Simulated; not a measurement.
# C2H5BClN: energies of removing a hydrogen from a Python script

Aim: energies of removing a hydrogen, for C2H5BClN, run from a script. SMILES: C=NBCCl.

Program: the Python package of the program. Level of theory: PBE0/6-31G*. These are calculated values, not measurements.

### 1 The structure

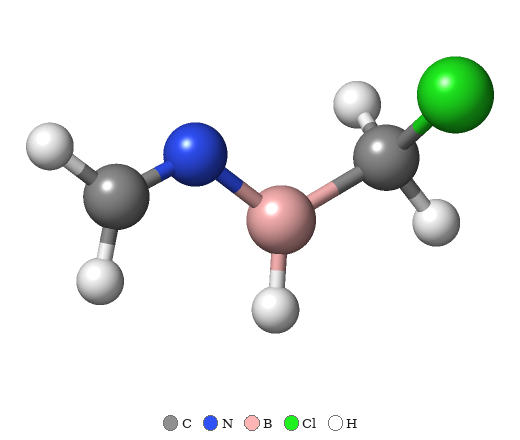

The structure that the script starts from, seen from a chosen angle (carbon grey, nitrogen blue, boron pink, chlorine green, hydrogen white).

The script holds or builds the structure itself.

### 2 Script

Contents of run_bde.py:

```python
'''Cost of removing each kind of hydrogen from C2H5BClN, fragments frozen.'''

import dft


def energy_of(molecule, charge=0, unpaired=0):
    calc = (
        molecule.calculation()
        .basis(gaussian='6-31G*')
        .functional('pbe0')
        .scf(lower_state_search='off')
    )
    if charge:
        calc = calc.charge(charge)
    if unpaired:
        calc = calc.spin('collinear', total=unpaired)
    report = calc.run().report
    if report['published_state_doubts']:
        print('  doubts:', report['published_state_doubts'])
    return report['free_energy_ev']

GEOMETRY = '''
C    -0.50320    1.79600    0.95770
N     0.05330    1.05570    0.12750
B    -0.26860   -0.42150    0.04760
C     0.60900   -1.32750   -0.98510
Cl    2.27600   -1.35100   -0.62470
H    -0.30750    2.91320    0.95600
H    -1.28350    1.47320    1.63590
H    -1.02230   -0.88680    0.75320
H     0.38200   -0.92810   -1.96500
H     0.14790   -2.37440   -0.90010
'''

def without(molecule, index):
    rest = dft.Crystal.molecule()
    for i, site in enumerate(molecule.cartesian_sites):
        if i != index:
            rest = rest.atom(site.symbol, site.position_ang)
    return rest

geometry = dft.Crystal.molecule()
for line in GEOMETRY.strip().splitlines():
    symbol, *xyz = line.split()
    geometry = geometry.atom(symbol, [float(v) for v in xyz])

whole = energy_of(geometry, 0)
hydrogen = energy_of(dft.Crystal.molecule().atom('H', (0, 0, 0)), 0, 1)
print(f'E(molecule) = {whole:.5f} eV, E(H) = {hydrogen:.5f} eV')
for index in [6, 7, 9]:
    radical = energy_of(without(geometry, index), 0, 1)
    print(f'H{index}: homolysis {23.060548 * (radical + hydrogen - whole):.1f} kcal/mol')
    anion = energy_of(without(geometry, index), -1)
    print(f'H{index}: loss of a proton {23.060548 * (anion - whole):.1f} kcal/mol')
```

### 3 The input behind the calls

The engine receives this input (first run):

```yaml
crystal:
  periodic: [false, false, false]
  atoms:
    - { symbol: C, position_ang: [-0.5032, 1.796, 0.9577] }
    - { symbol: "N", position_ang: [0.0533, 1.0557, 0.1275] }
    - { symbol: B, position_ang: [-0.2686, -0.4215, 0.0476] }
    - { symbol: C, position_ang: [0.609, -1.3275, -0.9851] }
    - { symbol: Cl, position_ang: [2.276, -1.351, -0.6247] }
    - { symbol: H, position_ang: [-0.3075, 2.9132, 0.956] }
    - { symbol: H, position_ang: [-1.2835, 1.4732, 1.6359] }
    - { symbol: H, position_ang: [-1.0223, -0.8868, 0.7532] }
    - { symbol: H, position_ang: [0.382, -0.9281, -1.965] }
    - { symbol: H, position_ang: [0.1479, -2.3744, -0.9001] }
basis:
  gaussian:
    orbitals: "6-31G*"
hamiltonian:
  xc: pbe0
scf:
  lower_state_search: "off"
```

### 4 Launch

Run with:

```sh
python run_bde.py
```

Standard output:

```text
E(molecule) = -16833.32275 eV, E(H) = -13.58146 eV
H6: homolysis 95.5 kcal/mol
H6: loss of a proton 420.0 kcal/mol
H7: homolysis 102.9 kcal/mol
H7: loss of a proton 429.2 kcal/mol
H9: homolysis 104.0 kcal/mol
H9: loss of a proton 418.5 kcal/mol
```

It took 15 s on 1 thread of Intel Xeon 6975P-C (Granite Rapids), shared host; peak memory 0.23 GiB.

### 5 Inputs of later runs

The engine's inputs for some of the other runs:

Run 2, against run 1:

```diff
@@ -4,10 +4 @@
-    - { symbol: C, position_ang: [-0.5032, 1.796, 0.9577] }
-    - { symbol: "N", position_ang: [0.0533, 1.0557, 0.1275] }
-    - { symbol: B, position_ang: [-0.2686, -0.4215, 0.0476] }
-    - { symbol: C, position_ang: [0.609, -1.3275, -0.9851] }
-    - { symbol: Cl, position_ang: [2.276, -1.351, -0.6247] }
-    - { symbol: H, position_ang: [-0.3075, 2.9132, 0.956] }
-    - { symbol: H, position_ang: [-1.2835, 1.4732, 1.6359] }
-    - { symbol: H, position_ang: [-1.0223, -0.8868, 0.7532] }
-    - { symbol: H, position_ang: [0.382, -0.9281, -1.965] }
-    - { symbol: H, position_ang: [0.1479, -2.3744, -0.9001] }
+    - { symbol: H, position_ang: [0.0, 0.0, 0.0] }
@@ -18,0 +10,3 @@
+magnetization:
+  spin_polarized: true
+  initial_magnetization: 1.0
```

Run 3, against run 1:

```diff
@@ -10 +9,0 @@
-    - { symbol: H, position_ang: [-1.2835, 1.4732, 1.6359] }
@@ -18,0 +18,3 @@
+magnetization:
+  spin_polarized: true
+  initial_magnetization: 1.0
```

Run 6, against run 1:

```diff
@@ -11 +10,0 @@
-    - { symbol: H, position_ang: [-1.0223, -0.8868, 0.7532] }
@@ -18,0 +18 @@
+total_charge: -1.0
```

### 6 What the script built

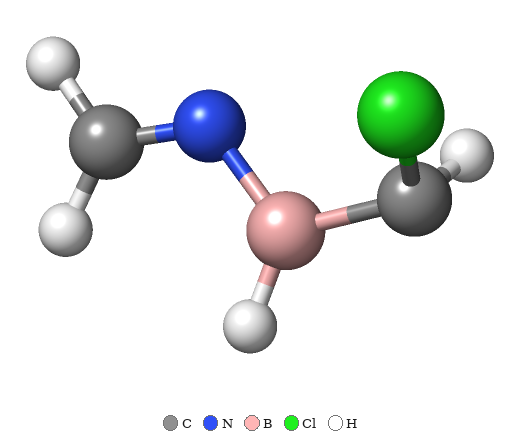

The system of run 8 as the script built it (9 atoms; carbon grey, nitrogen blue, boron pink, chlorine green, hydrogen white).

Lines on the test bed's own set-up are left out of the output.

### 7 The engine's runs

One row for each of the 8 runs:

| run | system | unpaired or total moment | energy (eV) | <S²> | SCF cycles | CPU time (s) |
| --- | --- | --- | --- | --- | --- | --- |
| 1 | C2H5BClN | not set | -16833.3228 | 0.00 | 20 | 1.9 |
| 2 | H | 1 | -13.5815 | 0.75 | 8 | 0.04 |
| 3 | C2H4BClN | 1 | -16815.6018 | 0.75 | 22 | 2.9 |
| 4 | C2H4BClN, charge -1 | not set | -16815.1079 | 0.00 | 25 | 1.4 |
| 5 | C2H4BClN | 1 | -16815.2802 | 0.75 | 30 | 2.6 |
| 6 | C2H4BClN, charge -1 | not set | -16814.7093 | 0.00 | 22 | 1.4 |
| 7 | C2H4BClN | 1 | -16815.2300 | 0.75 | 22 | 2.2 |
| 8 | C2H4BClN, charge -1 | not set | -16815.1761 | 0.00 | 23 | 1.5 |

Totals carry meaning only in balanced differences at one level of theory.

### 8 Results

| quantity | value |
| --- | --- |
| weakest bond to hydrogen among those tried (homolysis) | H6 (counted from 0), 95.5 kcal/mol |
| easiest loss of a proton among those tried | H9, 418.5 kcal/mol |
| runs compared | 8 |

In words: Atoms are numbered as in the script, from 0. The fragments aren't relaxed and zero-point energy is left out, so these aren't bond dissociation enthalpies. Losing a bare proton in the gas phase costs far more than homolysis, as charges must be parted. All 8 runs converged, in 8 to 30 cycles. Reading the output:
- The geometry is a force-field or estimated start, not a minimum of this method, and the basis set is short of its limit. All parts are taken at fixed geometry, without zero-point energy.
- Anions want diffuse functions, which this basis lacks.
